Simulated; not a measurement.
# Calculations on C$_{2}$H$_{4}$ClI

## 1. Relaxation

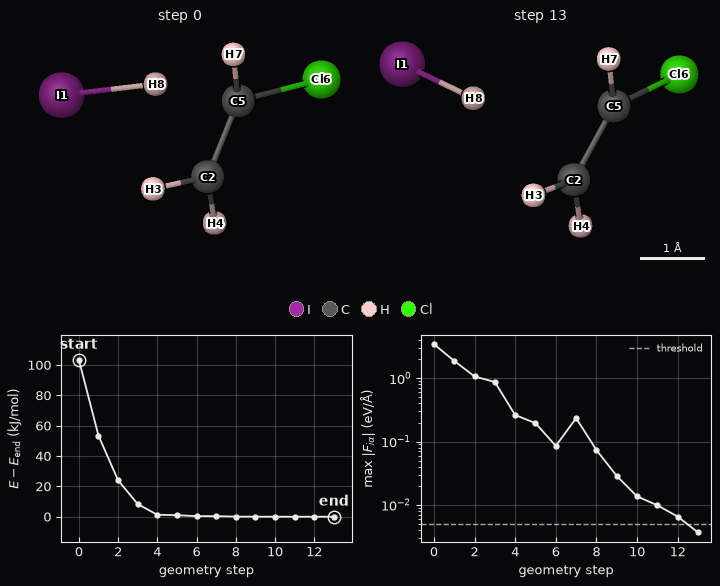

First and last geometry of a relaxation of C$_{2}$H$_{4}$ClI (started from a transition state, displaced along its imaginary mode), with the history of the run. A ball-and-stick model, seen at a tilt.

Computed with RKS PBE0-D4/def2-TZVP. (force threshold 0.005 eV/Å; at most 200 steps)

> Did the run converge, and what did it change?

It converged. H8 moves most after the best rigid fit: 0.80 Å. Largest moves by element: H 0.80 Å, I 0.78 Å, C 0.34 Å, Cl 0.09 Å. Among the contacts that change: C5–H8 1.526 → 2.599 Å, I1–C5 3.240 → 4.156 Å, I1–C2 3.180 → 4.053 Å, I1–H8 1.745 → 1.618 Å. Bond angles that change, for instance: H3–C2–H4 114.4° → 118.5°, C2–C5–H7 120.9° → 123.4°, H4–C2–C5 119.8° → 122.1°. After 13 geometry steps the energy has fallen by 103.4 kJ/mol. The largest force component goes from 3.5 to 0.0037 eV/Å. Cost: 19 s on 4 threads of Intel Xeon 6975P-C, on a shared host.

| step | E − E(0), kJ/mol | largest force component, eV/Å |
| --- | --- | --- |
| 0 | 0.00 | 3.4636 |
| 1 | -49.97 | 1.8881 |
| 2 | -79.42 | 1.0704 |
| 3 | -95.05 | 0.8735 |
| 4 | -102.11 | 0.2629 |
| 5 | -102.40 | 0.1954 |
| 6 | -103.00 | 0.0853 |
| 7 | -103.04 | 0.2348 |
| 8 | -103.31 | 0.0734 |
| 9 | -103.38 | 0.0286 |
| 10 | -103.39 | 0.0136 |
| 11 | -103.40 | 0.0098 |
| 12 | -103.41 | 0.0065 |
| 13 | -103.41 | 0.0037 |

## 2. Relaxation

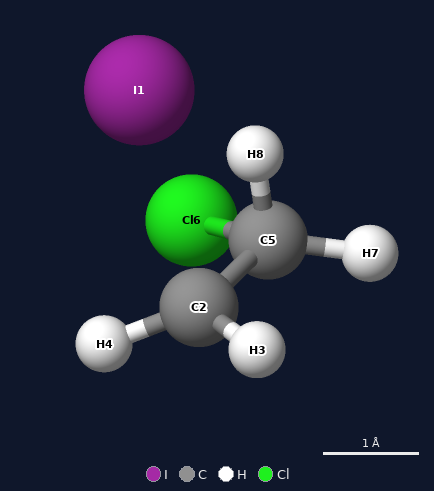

Starting structure of C2H4ClI (started from a transition state, displaced along its imaginary mode). Style: ball-and-stick. Shown from a free direction.

Level of theory: RKS PBE0-D4/def2-TZVP.

Input file:
```yaml
crystal:
  periodic: [false, false, false]
  atoms:
    - {symbol: I, position_ang: [-2.569314, 0.564523, -0.323377]}
    - {symbol: C, position_ang: [-0.119293, -0.770623, -0.270419]}
    - {symbol: H, position_ang: [-0.465466, -1.564026, 0.392401]}
    - {symbol: H, position_ang: [-0.027416, -0.990019, -1.323120]}
    - {symbol: C, position_ang: [0.654141, 0.342843, 0.362705]}
    - {symbol: Cl, position_ang: [1.726491, 1.298704, -0.648505]}
    - {symbol: H, position_ang: [1.009697, 0.206092, 1.375671]}
    - {symbol: H, position_ang: [-0.208840, 0.912404, 0.434644]}
basis:
  gaussian: {orbitals: def2-TZVP}
hamiltonian: {xc: pbe0, dispersion: d4}
relax: {f_tol: 0.005, max_steps: 200}
```

Command:
```bash
dft run in.yaml --threads 4 --pin off --events-out ev --progress --plain --max-ram 9574MiB
```

Question: Predict the outcome.

Answer: Over 12 geometry steps the energy falls by 1.957 eV. The largest force component goes from 2.1 to 0.0014 eV/Å. H8 moves most after the best rigid fit: 0.81 Å. Largest moves by element: H 0.81 Å, I 0.76 Å, Cl 0.53 Å, C 0.34 Å. Among the contacts that change: I1–H8 2.503 → 3.179 Å, I1–C2 2.791 → 2.138 Å, I1–C5 3.303 → 3.063 Å, C5–H8 1.036 → 1.089 Å. New bonds form, among them: I1–C2 (2.79 → 2.14 Å). Among the angles between lasting bonds that change: C2–C5–H8 90.5° → 111.9°, H4–C2–C5 121.3° → 111.9°, C2–C5–H7 118.2° → 109.1°.

The structure at the end:

```xyz
8

I    -2.1912    0.3301   -0.9382
C    -0.4014   -0.5918   -0.2175
H    -0.7290   -1.3268    0.5170
H     0.0412   -1.0984   -1.0721
C     0.5553    0.3782    0.4163
Cl    1.2585    1.5145   -0.7538
H     1.3900   -0.1752    0.8526
H     0.0766    0.9693    1.1956
```

After the run, drawn alike:

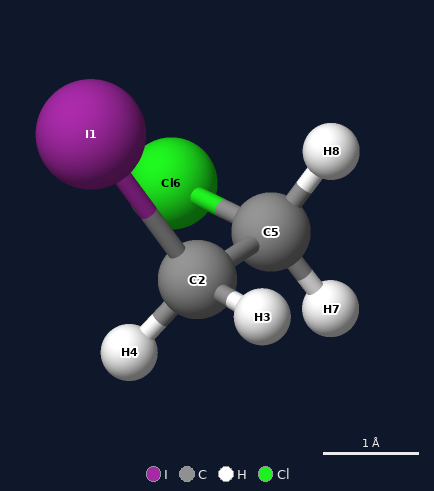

## 3. Reaction

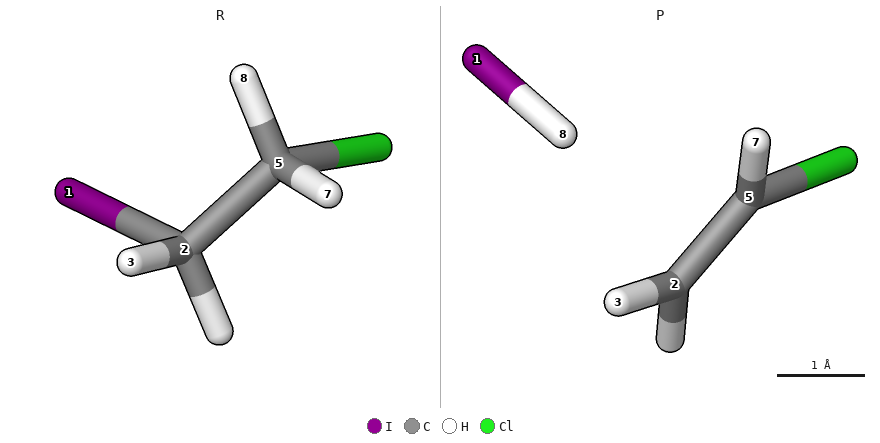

Reactant (R) and product (P) of one elementary step of C2H4ClI. A stick model, seen from a free direction.

Stationary points at PBE0-D4/def2-TZVP, single-point energies with CCSD(T)/CBS, r2SCAN-D4, RPA@PBE (def2-TZVPP where no basis is named). The energies are electronic, without zero-point or thermal terms, and both ends are the minima reached downhill from the saddle, with any fragments still in contact. CCSD(T)/CBS stands for a frozen-core estimate: MP2 correlation extrapolated from def2-TZVPP and def2-QZVPP, CCSD(T) minus MP2 from the smaller set. Elements past krypton carry the basis set's effective core potentials.

R:
```xyz
8

I    -2.1809    0.3339   -0.9605
C    -0.3957   -0.5903   -0.2315
H    -0.7288   -1.3380    0.4875
H     0.0601   -1.0817   -1.0881
C     0.5482    0.3744    0.4290
Cl    1.2602    1.5319   -0.7147
H     1.3801   -0.1816    0.8672
H     0.0568    0.9513    1.2111
```

P:
```xyz
8

I    -2.8365    1.5496   -0.1640
C     0.3420   -0.9650   -0.1823
H    -0.0304   -1.7461    0.4694
H     0.1663   -1.0541   -1.2471
C     1.0084    0.0531    0.3370
Cl    1.6415    1.3450   -0.5990
H     1.2039    0.1602    1.3966
H    -1.4952    0.6572   -0.0105
```

What is the transition state like, and how high is the barrier?

Counted by bonded pieces, R holds C₂H₄ClI and P holds C₂H₃Cl + HI. From R over the saddle to P, a bond forms: I1–H8 (3.18 → 2.10 → 1.62 Å). Bonds break: I1–C2 (2.14 → 2.98 → 4.05 Å), C5–H8 (1.09 → 1.27 → 2.60 Å). The saddle has one imaginary mode, 1600i cm⁻¹. With CCSD(T)/CBS the barrier is 63.8 kcal/mol from R and 41.9 kcal/mol from P, and P lies 22.0 kcal/mol above R.

| level | barrier from R (kcal/mol) | barrier from P (kcal/mol) | P less R (kcal/mol) |
| --- | --- | --- | --- |
| CCSD(T)/CBS | 63.8 | 41.9 | 22.0 |
| r2SCAN-D4 | 55.6 | 34.8 | 20.8 |
| RPA@PBE | 62.4 | 41.7 | 20.7 |

Against CCSD(T)/CBS, RPA@PBE comes closest on the barrier from R (−1.5 kcal/mol) and r2SCAN-D4 misses most (−8.3 kcal/mol). The T1 diagnostic reaches 0.029, so the single-reference result is less sure there.

Saddle geometry:

```xyz
8

I    -2.4952    0.7302   -0.2321
C     0.0494   -0.8237   -0.2415
H    -0.4421   -1.5499    0.3934
H     0.0033   -0.9659   -1.3138
C     0.6845    0.2750    0.3275
Cl    1.7001    1.2889   -0.6475
H     0.9704    0.2444    1.3749
H    -0.4704    0.8009    0.3390
```

The saddle point in the same view, with dashed sticks for the bonds that form or break:

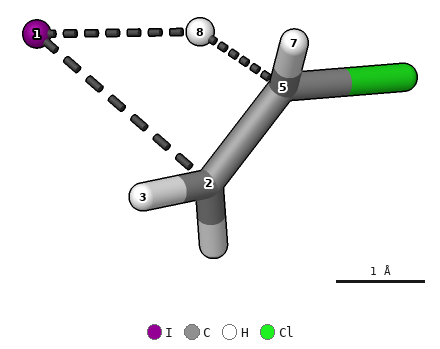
